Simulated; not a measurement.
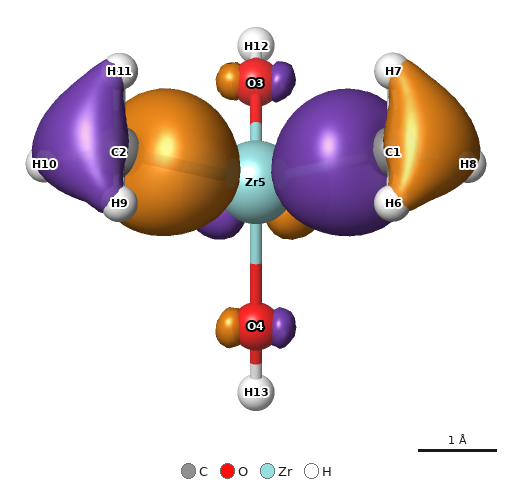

Figure. C$_{2}$H$_{8}$O$_{2}$Zr. One frontier orbital at ±0.15 Å⁻³ᐟ² (orange and purple are the two phases), seen from one side.

Geometry: PBE0-D4/def2-SVP; core potentials replace the inner electrons of Zr.

Theory: isolated molecule in a Gaussian basis; Kohn-Sham density functional theory, functional PBE0.

```yaml
atoms:
  - { symbol: C, position_ang: [-1.7355, -0.5929, -0.0626] }
  - { symbol: C, position_ang: [1.6238, -0.3586, 1.0616] }
  - { symbol: O, position_ang: [0.7722, 0.2719, -2.1309] }
  - { symbol: O, position_ang: [-0.1638, 2.3670, 0.2296] }
  - { symbol: Zr, position_ang: [0.1520, 0.5605, -0.3375] }
  - { symbol: H, position_ang: [-2.0801, -0.5294, 0.9862] }
  - { symbol: H, position_ang: [-1.5761, -1.6619, -0.2963] }
  - { symbol: H, position_ang: [-2.5638, -0.2380, -0.7015] }
  - { symbol: H, position_ang: [1.2637, -0.2914, 2.1049] }
  - { symbol: H, position_ang: [2.6195, 0.1189, 1.0274] }
  - { symbol: H, position_ang: [1.7661, -1.4300, 0.8272] }
  - { symbol: H, position_ang: [1.0716, 0.3297, -3.0370] }
  - { symbol: H, position_ang: [-0.2603, 3.3138, 0.3210] }
```

Question: Which orbital is it: HOMO or LUMO?

Answer: The HOMO, at −7.18 eV. By Hirshfeld shares it lies mainly on Zr5 (about 25 %), C1 (about 25 %) and C2 (about 25 %).

The run behind this (13 atoms in its input) took 7.5 s of wall time on 2 threads of Arm Neoverse V1. Launch command: `dft run input.yaml --threads 2 --pin off --max-ram 6090MiB --events-out events.jsonl --progress --plain --runs-dir runs`. The host was shared with other jobs. The program was a development build.
